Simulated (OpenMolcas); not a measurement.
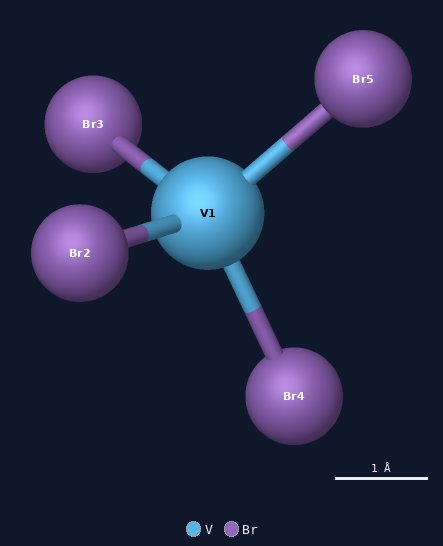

The structure as given in the input (ball-and-stick view, seen at a tilt; atoms are numbered from 1 in the order of the input). Sticks mark near contacts. Bond lengths as drawn: Br–V 2.33 Å.

**Run report: VBr$_{4}$ (charge −1), single-point calculation (part 1 of 2)**

VBr$_{4}$, charge −1, multiplicity 3, SMILES [Br][V-]([Br])([Br])[Br], computed with NEVPT2/ANO-RCC-VDZP, DKH2 (OpenMolcas 26.06).

The geometry comes from this level: GFN2-xTB.

Log:
```
--- Start Module: gateway ---

                                              &GATEWAY

                       available to each process: 1.9 GB of memory, 1 thread

++    Symmetry information:
      ---------------------

                    Character Table for C1

                             E
                    a        1  x, y, xy, Rz, z, xz, Ry, yz, Rx, I
--

++    Basis set information:
      ----------------------

      Basis set label: V.ANO-RCC...5S4P2D1F.

      Electronic valence basis set:
      ------------------
      Associated Effective Charge  23.000000 au
      Associated Actual Charge     23.000000 au
      Nuclear Model: Point charge

      Shell  nPrim  nBasis  Cartesian Spherical Contaminant
         s      21       5        X
         p      15       4        X
         d      10       2                 X
         f       6       1                 X

      Basis set label: BR.ANO-RCC...5S4P2D.

      Electronic valence basis set:
      ------------------
      Associated Effective Charge  35.000000 au
      Associated Actual Charge     35.000000 au
      Nuclear Model: Point charge

      Shell  nPrim  nBasis  Cartesian Spherical Contaminant
         s      20       5        X
         p      17       4        X
         d      11       2                 X
--

++    Molecular structure info:
      -------------------------

                    ************************************************
                    **** Cartesian Coordinates / bohr, angstrom ****
                    ************************************************

     Center  Label                x              y              z                     x              y              z
        1      V1              -0.000302      -0.000283       0.000302             -0.000160      -0.000150       0.000160
        2      BR2              0.018727      -0.029215       4.403062              0.009910      -0.015460       2.330000
        3      BR3              4.145832       0.019011      -1.485552              2.193880       0.010060      -0.786120
        4      BR4             -2.090226       3.600609      -1.435115             -1.106100       1.905360      -0.759430
        5      BR5             -2.074031      -3.590121      -1.482698             -1.097530      -1.899810      -0.784610

                    ***************************************
                    *    InterNuclear Distances / bohr    *
                    ***************************************

               1 V1            2 BR2           3 BR3           4 BR4           5 BR5
    1 V1       0.000000
    2 BR2      4.402896        0.000000
    3 BR3      4.404380        7.191042        0.000000
    4 BR4      4.403933        7.190800        7.191579        0.000000
    5 BR5      4.403018        7.190400        7.191143        7.190905        0.000000

                    *******************************************
                    *    InterNuclear Distances / angstrom    *
                    *******************************************

               1 V1            2 BR2           3 BR3           4 BR4           5 BR5
    1 V1       0.000000
    2 BR2      2.329912        0.000000
    3 BR3      2.330698        3.805336        0.000000
    4 BR4      2.330461        3.805208        3.805620        0.000000
    5 BR5      2.329977        3.804996        3.805389        3.805263        0.000000
--

            Nuclear Potential Energy           1753.34113259 au

--- Stop Module: gateway /rc=_RC_ALL_IS_WELL_ ---
--- Module gateway spent 5 seconds ---

--- Start Module: seward ---

                                              &SEWARD

                       available to each process: 1.9 GB of memory, 1 thread

               SEWARD will generate:
                  Multipole Moment integrals up to order  2
                  Kinetic Energy integrals
                  Nuclear Attraction integrals (point charge)
                  One-Electron Hamiltonian integrals
                  Velocity integrals
                  Relativistic Douglas-Kroll-Hess integrals:
                    - Parametrization         : EXP
                    - DKH order of Hamiltonian: 2
                    - DKH order of Properties : 0
                         - multipole moment operators
                         - electric potential operators
                         - contact operators
                  Orbital angular momentum around (  0.0000   0.0000  -0.0000 )
                  Velocity quadrupole around (  0.0000   0.0000  -0.0000 )
                  Atomic mean-field integrals
                  RI decomposed two-electron repulsion integrals stored Cholesky style
                   - acCD auxiliary basis
                   - CD Threshold:   1.00E-04

                   Integrals are discarded if absolute value <: 1.00E-14
                   Integral cutoff threshold is set to       <: 1.00E-16

            Nuclear Potential Energy           1753.34113259 au

      Basis set specifications :
      Symmetry species         a
      Basis functions          142

--- Stop Module: seward /rc=_RC_ALL_IS_WELL_ ---
--- Module seward spent 12 seconds ---

--- Start Module: rasscf ---

                                              &RASSCF

                       available to each process: 1.9 GB of memory, 1 thread

      Header of the ONEINT file:
      --------------------------

      OrdInt status: non-squared

      Cartesian coordinates in angstrom:
      -----------------------------------------------------
      No.  Label        X            Y            Z
      -----------------------------------------------------
       1   V1        -0.00016000  -0.00015000   0.00016000
       2   BR2        0.00991000  -0.01546000   2.33000000
       3   BR3        2.19388000   0.01006000  -0.78612000
       4   BR4       -1.10610000   1.90536000  -0.75943000
       5   BR5       -1.09753000  -1.89981000  -0.78461000
      -----------------------------------------------------
      Nuclear repulsion energy = 1753.34113259

++    Wave function specifications:
      -----------------------------

      Number of closed shell electrons         162
      Number of electrons in active shells       2
      Max number of holes in RAS1 space          0
      Max nr of electrons in RAS3 space          0
      Number of inactive orbitals               81
      Number of active orbitals                  5
      Number of secondary orbitals              56
      Spin quantum number                      1.0
      State symmetry                             1
--

++    Orbital specifications:
      -----------------------

      Symmetry species                           1
                                                 a
      Frozen orbitals                            0
      Inactive orbitals                         81
      Active orbitals                            5
      RAS1 orbitals                              0
      RAS2 orbitals                              5
      RAS3 orbitals                              0
      Secondary orbitals                        56
      Deleted orbitals                           0
      Number of basis functions                142
--

++    CI expansion specifications:
      ----------------------------

      Number of CSFs                            10
      Number of determinants                    10
      Number of root(s) required                 1
      Root chosen for geometry opt.              1
      CI root used                               1

      highest root included in the CI            1
      max. size of the explicit Hamiltonian     10
--

++    Optimization specifications:
      ----------------------------

      RASSCF algorithm: LK RI/DF
      Maximum number of macro iterations       200
      Maximum number of SX iterations          100
      Threshold for RASSCF energy            1.000E-08
      Threshold for max MO rotation          1.000E-01
      Threshold for max BLB element          1.000E-04
      Level shift parameter                  5.000E-01
      Make Quasi-Newton update
--

      The MO-coefficients are taken from the file:
      step2.RasOrb
      Title: RASSCF average (pseudo-natural) orbitals

      Total molecular charge   -1.00

      ************************************************************************************************************************
      *                                            Wave function control section                                             *
      ************************************************************************************************************************

                                         RASSCF iterations: Energy and convergence statistics
                                         ----------------------------------------------------

          iter iter root      energy       change     param      element    value   shift minimum  type update hh:mm:ss
 Nr of preliminary CI iterations:   1
      Total energies have been shifted. Add               -11000.00 au
        1   1   12    1  -365.77687795    0.00E+00  -1.58E-02   65 139 1 -7.03E-02*  0.27   0.00    SX    NO    0:00:02
        2   1   14    1  -365.78023256   -3.35E-03*  5.15E-03   65 139 1 -1.35E-02*  0.25   0.00    SX    NO    0:00:01
        3   1   12    1  -365.78061274   -3.80E-04*  3.96E-03   63 135 1  5.58E-03*  0.26   0.00    SX    NO    0:00:01
        4   1   12    1  -365.78069270   -8.00E-05*  1.79E-03   65 133 1 -3.06E-03*  0.25   0.00    SX    NO    0:00:01
        5   1   12    1  -365.78071683   -2.41E-05*  9.00E-04   64 134 1 -2.49E-03*  0.26   0.70    QN   YES    0:00:01
        6   1   10    1  -365.78072994   -1.31E-05*  6.02E-04   63 135 1  3.40E-04*  0.25   1.28    QN   YES    0:00:01
        7   1    9    1  -365.78073158   -1.64E-06*  9.00E-04   71  83 1  1.40E-04*  0.25   2.50    LS   YES    0:00:01
        8   1   11    1  -365.78072981    1.77E-06*  5.21E-04   63 135 1 -7.12E-04*  0.25   0.17    LS   YES    0:00:01
        9   1   10    1  -365.78073149   -1.69E-06*  2.24E-04   63 135 1 -3.49E-04*  0.25   1.42    QN   YES    0:00:01
       10   1    8    1  -365.78073178   -2.88E-07* -3.73E-05   71  83 1  5.08E-05   0.25   1.15    QN   YES    0:00:01
       11   1    8    1  -365.78073180   -2.16E-08* -2.29E-05   71  83 1  1.45E-05   0.25   2.14    QN   YES    0:00:01
       12   1    6    1  -365.78073181   -3.61E-09  -3.43E-05   65 133 1  8.66E-06   0.25   2.50    LS   YES    0:00:01
      Convergence after 12 iterations
       13   1    6    1  -365.78073180    8.96E-09  -3.43E-05   71  83 1 -2.50E-05   0.25   2.50    LS   YES    0:00:01

      ************************************************************************************************************************
                                                      Wave function printout:
                       occupation of active orbitals, and spin coupling of open shells (u,d: Spin up or down)
      ************************************************************************************************************************

      Note: transformation to natural orbitals
      has been made, which may change the order of the CSFs.

      printout of CI-coefficients larger than  0.05 for root  1
      energy=  -11365.780732
      conf/sym  11111     Coeff  Weight
             2  u0u00   1.00000 1.00000

      Natural orbitals and occupation numbers for root  1
      sym 1:   1.000000   0.000000   1.000000   0.000000   0.000000

      ************************************************************************************************************************
      *                                                    Final results                                                     *
      ************************************************************************************************************************

++    Final optimization conditions:
      ------------------------------
```

The OpenMolcas run behind this (5 atoms in its input) took 47 s (wall time) on one thread of AMD EPYC 7R43 (Zen 3). Command: `pymolcas step10.inp > step10.log`. The host was shared with other jobs.
